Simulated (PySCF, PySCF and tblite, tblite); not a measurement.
**C7H12F+: a path driven as rotation about a bond, and NMR exchange**

Aim: the barrier and rate of rotation about a bond in C7H12F+ (`C[C+](/C=C\F)C(C)C`), and what it does to NMR lines.

Computed with tblite 0.8.0 (tight binding) and PySCF 2.14.0 (DFT, with response routines of our own); each step states its level. Atoms count from 0 throughout.

## Step 1: The starting structure

20 atoms, charge 1, multiplicity 1; geometry from: force field or distance geometry start.

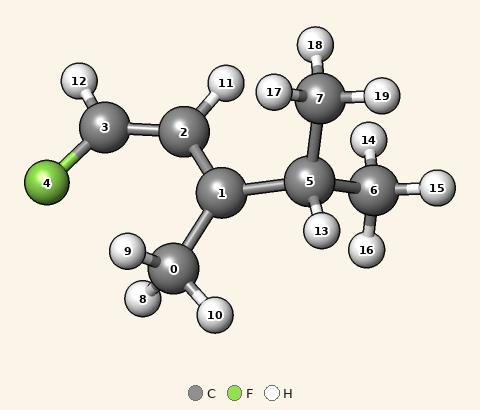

The starting geometry (carbon grey, fluorine green, hydrogen white), atoms numbered.

## Step 2: GFN2-xTB relaxation, start minimum

The job: settings as JSON, then the geometry in Å.

```
{"job": {"xc": "GFN2-xTB", "basis": "xTB", "kind": "relax"}, "charge": 1, "multiplicity": 1}
C      1.155900    -1.225900    -1.115200
C      0.451800    -0.239600    -0.222800
C      1.219500     0.700800     0.589200
C      2.522500     0.945700     0.516200
F      3.353400     0.305200    -0.316300
C     -1.063800    -0.244100    -0.182500
C     -1.592000    -0.727400     1.165200
C     -1.648600     1.124100    -0.539500
H      1.977900    -1.726100    -0.596500
H      1.532400    -0.716900    -1.998200
H      0.462100    -2.012100    -1.452200
H      0.635400     1.286700     1.304800
H      3.058700     1.654800     1.138300
H     -1.415800    -0.950700    -0.941300
H     -1.342400    -0.032800     1.983800
H     -2.686700    -0.820200     1.152000
H     -1.182600    -1.712200     1.423500
H     -1.267600     1.467800    -1.505100
H     -1.435800     1.883300     0.218800
H     -2.739500     1.050100    -0.625400
```

On the command line:

```bash
> OMP_NUM_THREADS=1 python ens_run.py task.json out
```

This one command runs the whole study; its stages follow in the order run.

Output:

```text
step      E/eV     max force
  0    -689.57210    2.635
  1    -689.68638    1.710
  2    -689.72295    0.505
  3    -689.74536    0.388
  4    -689.76334    0.433
  5    -689.77344    0.244
  6    -689.77993    0.230
  7    -689.78520    0.212
  8    -689.78835    0.183
  9    -689.79037    0.127
 10    -689.79217    0.124
 11    -689.79405    0.129
 12    -689.79578    0.136
 13    -689.79717    0.092
 14    -689.79835    0.090
 15    -689.79952    0.079
 16    -689.80063    0.094
 17    -689.80154    0.072
 18    -689.80220    0.059
 19    -689.80272    0.057
 20    -689.80317    0.061
 21    -689.80363    0.061
 22    -689.80410    0.055
 23    -689.80460    0.053
 24    -689.80512    0.050
 25    -689.80563    0.065
 26    -689.80605    0.049
 27    -689.80637    0.038
 28    -689.80662    0.036
 29    -689.80687    0.033
 30    -689.80715    0.046
 31    -689.80740    0.043
 32    -689.80762    0.033
 33    -689.80786    0.042
 34    -689.80815    0.048
 35    -689.80851    0.057
 36    -689.80893    0.059
 37    -689.80945    0.059
 38    -689.81013    0.073
 39    -689.81092    0.066
 40    -689.81162    0.062
 41    -689.81211    0.053
 42    -689.81258    0.062
 43    -689.81328    0.080
 44    -689.81436    0.094
 45    -689.81578    0.106
 46    -689.81732    0.108
 47    -689.81896    0.108
 48    -689.82091    0.113
 49    -689.82341    0.130
 50    -689.82581    0.104
 51    -689.82733    0.083
 52    -689.82831    0.085
 53    -689.82863    0.120
 54    -689.82987    0.085
 55    -689.83060    0.055
 56    -689.83130    0.054
 57    -689.83170    0.053
 58    -689.83216    0.047
 59    -689.83262    0.043
 60    -689.83311    0.046
 61    -689.83359    0.057
 62    -689.83404    0.055
 63    -689.83443    0.052
 64    -689.83480    0.052
 65    -689.83525    0.050
 66    -689.83583    0.065
 67    -689.83655    0.072
 68    -689.83742    0.069
 69    -689.83837    0.062
 70    -689.83942    0.064
 71    -689.84045    0.061
 72    -689.84130    0.067
 73    -689.84203    0.061
 74    -689.84281    0.098
 75    -689.84366    0.070
 76    -689.84451    0.054
 77    -689.84521    0.049
 78    -689.84546    0.041
 79    -689.84581    0.033
 80    -689.84607    0.031
 81    -689.84633    0.040
 82    -689.84664    0.042
 83    -689.84708    0.060
 84    -689.84751    0.054
 85    -689.84794    0.039
 86    -689.84821    0.029
 87    -689.84837    0.025
 88    -689.84851    0.023
 89    -689.84863    0.024
 90    -689.84872    0.021
 91    -689.84880    0.020
 92    -689.84888    0.018
 93    -689.84894    0.017
 94    -689.84898    0.017
 95    -689.84902    0.016
 96    -689.84908    0.022
 97    -689.84916    0.019
 98    -689.84924    0.018
 99    -689.84932    0.020
100    -689.84939    0.019
101    -689.84947    0.020
102    -689.84954    0.023
103    -689.84963    0.025
104    -689.84974    0.024
105    -689.84985    0.027
106    -689.84994    0.021
107    -689.85002    0.018
108    -689.85007    0.015
109    -689.85012    0.013
110    -689.85015    0.012
111    -689.85016    0.008
112    -689.85017    0.007
113    -689.85018    0.008
114    -689.85020    0.009
115    -689.85021    0.008
116    -689.85022    0.007
117    -689.85023    0.007
118    -689.85024    0.008
119    -689.85025    0.008
120    -689.85026    0.009
121    -689.85028    0.007
122    -689.85029    0.009
123    -689.85030    0.009
124    -689.85031    0.008
125    -689.85032    0.006
126    -689.85033    0.006
127    -689.85033    0.007
128    -689.85034    0.008
129    -689.85035    0.009
130    -689.85036    0.008
131    -689.85038    0.008
132    -689.85039    0.007
133    -689.85040    0.007
134    -689.85041    0.008
135    -689.85042    0.007
136    -689.85043    0.005
137    -689.85043    0.006
138    -689.85044    0.004
139    -689.85044    0.005
140    -689.85045    0.005
141    -689.85045    0.003
```

Gain 0.278 eV; displacement 0.38 Å root mean square.

## Step 3: Relaxed scan, rotation

The job: settings as JSON, then the geometry in Å.

```
{"job": {"xc": "GFN2-xTB", "basis": "xTB", "coordinate": [["t", [3, 2, 1, 0], 0.25], ["t", [3, 2, 1, 5], 0.25], ["t", [11, 2, 1, 0], 0.25], ["t", [11, 2, 1, 5], 0.25]], "kind": "drive"}, "charge": 1, "multiplicity": 1}
C      1.092027    -1.371809    -0.802066
C      0.422599    -0.187558    -0.275701
C      1.148068     0.869603     0.329353
C      2.494878     1.002514     0.364191
F      3.313289     0.152001    -0.192541
C     -1.042408    -0.127888    -0.325144
C     -1.473851    -0.909654     0.953326
C     -1.681804     1.255770    -0.331876
H      1.830702    -1.779902    -0.108557
H      1.680014    -1.081645    -1.681825
H      0.392430    -2.145521    -1.108762
H      0.585265     1.670892     0.785654
H      3.004524     1.840573     0.827084
H     -1.402766    -0.704742    -1.182765
H     -1.106787    -0.417521     1.849886
H     -2.560496    -0.911123     0.977867
H     -1.123016    -1.937029     0.938459
H     -1.256267     1.876871    -1.115971
H     -1.575681     1.765854     0.622000
H     -2.745870     1.150991    -0.525648
```

Output:

```text
point  coordinate     E/eV
  0    -69.900     -689.82903
  1    -55.300     -689.75939
  2    -40.500     -689.65194
  3    -25.500     -689.52660
  4     -9.900     -689.42711
  5      6.000     -689.42842
  6     21.300     -689.50835
  7     36.000     -689.58234
  8     50.500     -689.60422
  9     65.300     -689.58404
 10     80.700     -689.58166
 11     96.000     -689.66923
```

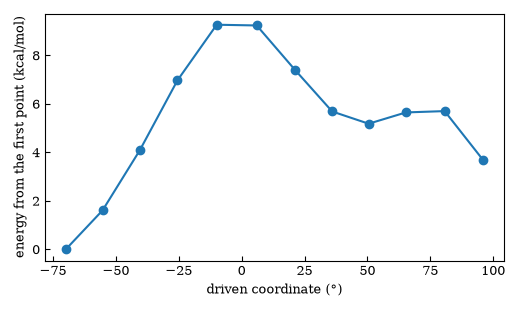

Energy along the scan.

## Step 4: Nudged elastic band, leg 1

The job, as its differences from that of step 3:

```diff
@@ -1,2 +1,2 @@
-{"job": {"xc": "GFN2-xTB", "basis": "xTB", "coordinate": [["t", [3, 2, 1, 0], 0.25], ["t", [3, 2, 1, 5], 0.25], ["t", [11, 2, 1, 0], 0.25], ["t", [11, 2, 1, 5], 0.25]], "kind": "drive"}, "charge": 1, "multiplicity": 1}
+{"job": {"xc": "GFN2-xTB", "basis": "xTB", "kind": "neb"}, "charge": 1, "multiplicity": 1}
 C      1.092027    -1.371809    -0.802066
```

Output:

```text
image   E - E0 / eV
  0       0.0000
  1       0.0445
  2       0.1830
  3       0.3842
  4       0.4243
  5       0.2815
  6       0.2401
```

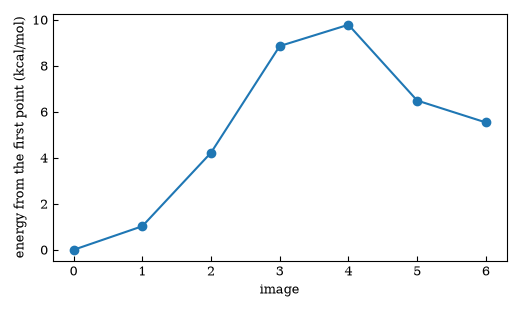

Energy along the band.

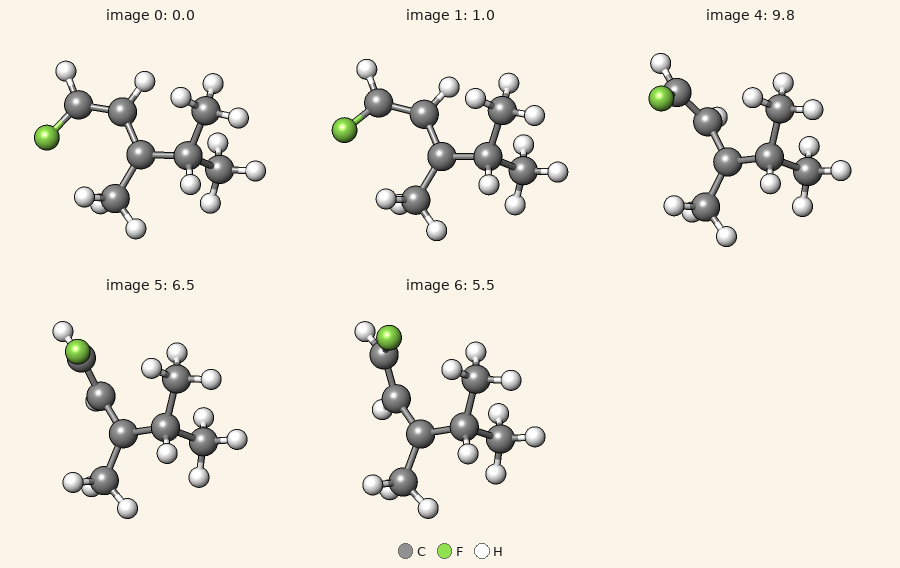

Images along the band, with energies in kcal/mol.

## Step 5: Saddle search, leg 1

The job: settings as JSON, then the geometry in Å.

```
{"job": {"xc": "GFN2-xTB", "basis": "xTB", "kind": "saddle"}, "charge": 1, "multiplicity": 1}
C      1.074404    -1.686040    -0.484246
C      0.477264    -0.425130    -0.092157
C      1.303374     0.514745     0.644398
C      1.995571     1.506929     0.096248
F      1.991809     1.701744    -1.213900
C     -0.909463    -0.123638    -0.399011
C     -1.608021    -0.854266     0.802483
C     -1.310303     1.342247    -0.418775
H      1.765371    -2.086531     0.258951
H      1.712092    -1.436352    -1.347818
H      0.357725    -2.432813    -0.819468
H      1.403440     0.343563     1.708412
H      2.644977     2.187347     0.626850
H     -1.237567    -0.636740    -1.308030
H     -1.339301    -0.395265     1.749655
H     -2.677928    -0.728175     0.650494
H     -1.386987    -1.916936     0.833897
H     -0.786735     1.871064    -1.210925
H     -1.092613     1.828885     0.528972
H     -2.377109     1.425362    -0.606030
```

Output:

```text
step      E/eV     max force
  0    -689.42610   0.0581
  1    -689.41754   0.0924
  2    -689.41380   0.2064
  3    -689.41567   0.0317
  4    -689.41505   0.0463
  5    -689.41508   0.0102
  6    -689.41508   0.0000
lowest wavenumbers (cm-1): -138.1 65.5 123.4 134.3 185.0 195.8
```

Point group C1; 1 imaginary mode, 138i cm⁻¹, carried by F4, C0, H11, C2. Steps downhill from it reached both ends.

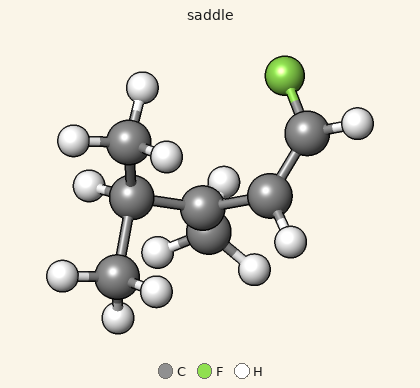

The saddle point.

## Step 6: Nudged elastic band, leg 2

The job: settings as JSON, then the geometry in Å.

```
{"job": {"xc": "GFN2-xTB", "basis": "xTB", "kind": "neb"}, "charge": 1, "multiplicity": 1}
C      1.006343    -1.825524    -0.436961
C      0.548126    -0.464542    -0.152213
C      1.461828     0.383518     0.535336
C      1.751261     1.687768     0.353529
F      1.303969     2.412910    -0.635469
C     -0.843429    -0.133480    -0.454818
C     -1.539337    -0.716280     0.824187
C     -1.265025     1.315248    -0.623326
H      1.636862    -2.240998     0.348294
H      1.651469    -1.759940    -1.322993
H      0.198215    -2.508437    -0.688769
H      2.095794    -0.110237     1.264341
H      2.486728     2.213190     0.953015
H     -1.195468    -0.728147    -1.303587
H     -1.232779    -0.170721     1.712706
H     -2.608719    -0.577003     0.685742
H     -1.344100    -1.774592     0.965264
H     -0.808380     1.756534    -1.504774
H     -1.013417     1.916885     0.246646
H     -2.343205     1.355274    -0.753498
```

Output:

```text
image   E - E0 / eV
  0       0.0000
  1       0.0199
  2       0.0457
  3       0.0259
  4      -0.0354
  5      -0.0709
  6      -0.0916
```

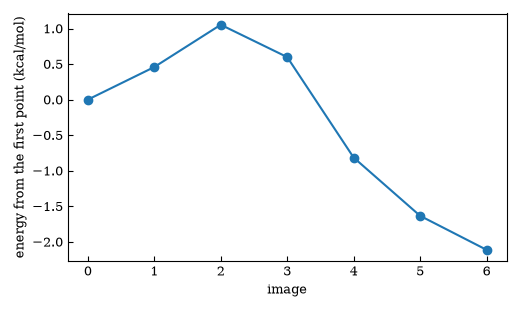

Energy along the band.

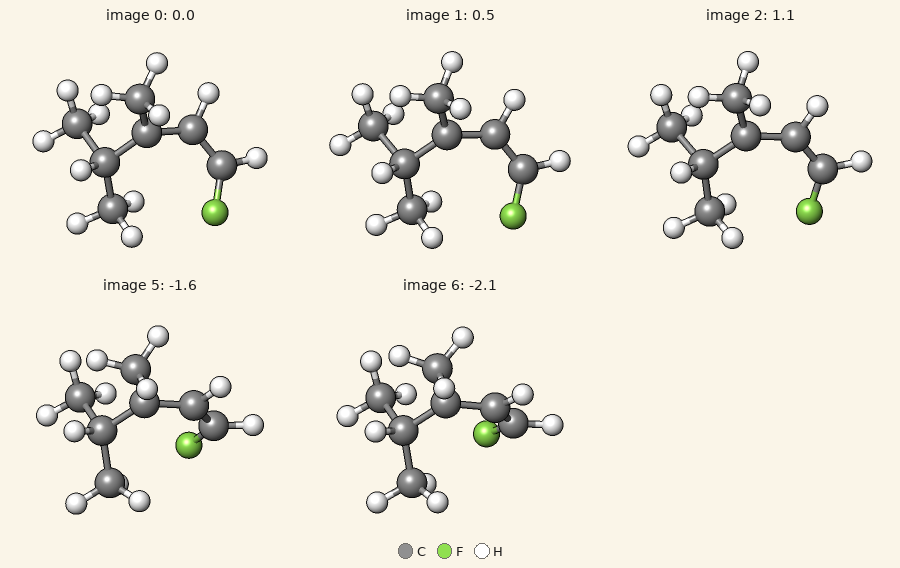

Images along the band, with energies in kcal/mol.

## Step 7: Saddle search, leg 2

The job: settings as JSON, then the geometry in Å.

```
{"job": {"xc": "GFN2-xTB", "basis": "xTB", "kind": "saddle"}, "charge": 1, "multiplicity": 1}
C      0.971507    -1.843820    -0.305362
C      0.576892    -0.434465    -0.163109
C      1.627762     0.406993     0.292162
C      1.815568     1.747636     0.355019
F      1.014450     2.679029    -0.064375
C     -0.830526    -0.124072    -0.426649
C     -1.613105    -0.752238     0.772201
C     -1.290836     1.310860    -0.620776
H      1.394040    -2.223517     0.628665
H      1.790657    -1.919625    -1.027578
H      0.164319    -2.492530    -0.633103
H      2.507312    -0.138298     0.620030
H      2.742039     2.160244     0.746148
H     -1.129422    -0.712029    -1.305277
H     -1.341894    -0.257510     1.700552
H     -2.670949    -0.588049     0.587447
H     -1.440383    -1.818704     0.871734
H     -0.752625     1.798878    -1.428120
H     -1.190127     1.897889     0.287220
H     -2.344680     1.303328    -0.886828
```

Output:

```text
step      E/eV     max force
  0    -689.56465   0.0400
  1    -689.56867   0.0734
  2    -689.57202   0.1562
  3    -689.57016   0.0375
  4    -689.57323   0.0128
  5    -689.57692   0.0453
  6    -689.57484   0.0095
  7    -689.57688   0.0165
  8    -689.57871   0.0188
  9    -689.58030   0.0146
 10    -689.58208   0.0381
 11    -689.58110   0.0081
 12    -689.58208   0.0147
 13    -689.58290   0.0199
 14    -689.58359   0.0167
 15    -689.58428   0.0403
 16    -689.58390   0.0073
 17    -689.58430   0.0124
 18    -689.58462   0.0163
 19    -689.58487   0.0141
 20    -689.58508   0.0336
 21    -689.58497   0.0058
 22    -689.58509   0.0086
 23    -689.58519   0.0107
 24    -689.58524   0.0114
 25    -689.58526   0.0079
 26    -689.58527   0.0014
lowest wavenumbers (cm-1): -58.3 53.1 121.0 193.0 203.2 207.9
```

Point group C1; 1 imaginary mode, 58i cm⁻¹, carried by F4, C2, C7. Steps downhill from it reached both ends.

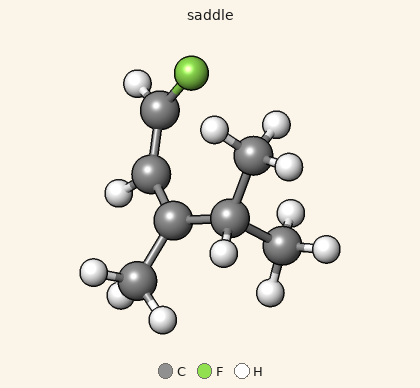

The saddle point.

## Step 8: Shieldings, start: PBE0/pcSseg-1

The job: settings as JSON, then the geometry in Å.

```
{"job": {"kind": "nmr", "xc": "PBE0", "basis": "pcSseg-1", "pop": false}, "charge": 1, "multiplicity": 1}
C      1.092027    -1.371809    -0.802066
C      0.422599    -0.187558    -0.275701
C      1.148068     0.869603     0.329353
C      2.494878     1.002514     0.364191
F      3.313289     0.152001    -0.192541
C     -1.042408    -0.127888    -0.325144
C     -1.473851    -0.909654     0.953326
C     -1.681804     1.255770    -0.331876
H      1.830702    -1.779902    -0.108557
H      1.680014    -1.081645    -1.681825
H      0.392430    -2.145521    -1.108762
H      0.585265     1.670892     0.785654
H      3.004524     1.840573     0.827084
H     -1.402766    -0.704742    -1.182765
H     -1.106787    -0.417521     1.849886
H     -2.560496    -0.911123     0.977867
H     -1.123016    -1.937029     0.938459
H     -1.256267     1.876871    -1.115971
H     -1.575681     1.765854     0.622000
H     -2.745870     1.150991    -0.525648
```

Output:

```text
coarse grid: 16128 points
cycle   1  E = -372.9028212521  dE =  1.195e+00  |g| = 5.714e-01  |ddm| = 3.839e+00
cycle   2  E = -372.8426432762  dE =  6.018e-02  |g| = 7.966e-01  |ddm| = 1.052e+00
cycle   3  E = -372.9744302656  dE = -1.318e-01  |g| = 8.998e-02  |ddm| = 5.902e-01
cycle   4  E = -372.9757059965  dE = -1.276e-03  |g| = 4.746e-02  |ddm| = 1.044e-01
cycle   5  E = -372.9762042239  dE = -4.982e-04  |g| = 1.282e-02  |ddm| = 4.625e-02
cycle   6  E = -372.9762399984  dE = -3.577e-05  |g| = 5.387e-03  |ddm| = 1.523e-02
cycle   7  E = -372.9762467125  dE = -6.714e-06  |g| = 1.031e-03  |ddm| = 4.994e-03
final grid: 154528 points
cycle   8  E = -373.0306670799  dE = -6.491e-05  |g| = 8.983e-03  |ddm| = 4.912e-02
cycle   9  E = -373.0306591314  dE =  7.949e-06  |g| = 1.091e-02  |ddm| = 1.608e-02
cycle  10  E = -373.0306868278  dE = -2.770e-05  |g| = 2.046e-03  |ddm| = 9.682e-03
cycle  11  E = -373.0306876638  dE = -8.361e-07  |g| = 3.532e-04  |ddm| = 1.930e-03
cycle  12  E = -373.0306876873  dE = -2.345e-08  |g| = 1.828e-04  |ddm| = 4.092e-04
cycle  13  E = -373.0306876953  dE = -8.050e-09  |g| = 3.222e-05  |ddm| = 1.840e-04
cycle  14  E = -373.0306876955  dE = -2.013e-10  |g| = 1.407e-05  |ddm| = 3.824e-05
converged SCF energy = -373.0306876955

GIAO shielding tensors (ppm)
atom      isotropic    diamagn.    paramagn.     s11        s22        s33       span
  0 C      145.265     249.362    -104.097    116.339    152.582    166.875     50.537
  1 C      -90.212     265.162    -355.373   -245.656   -179.661    154.681    400.337
  2 C       63.781     258.994    -195.213    -43.370     75.061    159.651    203.021
  3 C      -10.824     247.016    -257.840   -109.566     -1.946     79.040    188.606
  4 F      148.391     473.647    -325.256    -22.078     10.320    456.932    479.009
  5 C      125.557     250.794    -125.236     99.923    132.929    143.820     43.897
  6 C      155.192     250.102     -94.910    129.127    150.588    185.860     56.733
  7 C      166.469     249.403     -82.934    152.520    160.316    186.571     34.051
  8 H       27.855      29.355      -1.500     24.090     27.325     32.150      8.060
  9 H       27.861      28.229      -0.368     23.716     26.906     32.960      9.243
 10 H       28.002      30.414      -2.412     24.002     28.915     31.088      7.086
 11 H       24.305      34.118      -9.813     20.845     22.202     29.869      9.024
 12 H       23.201      26.169      -2.968     19.980     23.963     25.659      5.679
 13 H       27.793      33.330      -5.537     23.588     27.895     31.896      8.307
 14 H       30.607      31.488      -0.881     26.967     29.148     35.707      8.739
 15 H       28.994      29.327      -0.333     25.065     26.512     35.406     10.341
 16 H       29.981      30.822      -0.841     25.228     28.609     36.106     10.878
 17 H       30.143      30.642      -0.499     25.923     27.491     37.015     11.092
 18 H       30.264      31.249      -0.985     26.919     28.514     35.358      8.439
 19 H       29.660      28.810       0.850     25.019     27.340     36.621     11.602
```

It took 48 s on 1 thread of Arm Neoverse N1, shared host; peak memory 0.88 GiB.

In short: HOMO -13.64 eV, LUMO -8.37 eV.

[end of part 1 of 2]
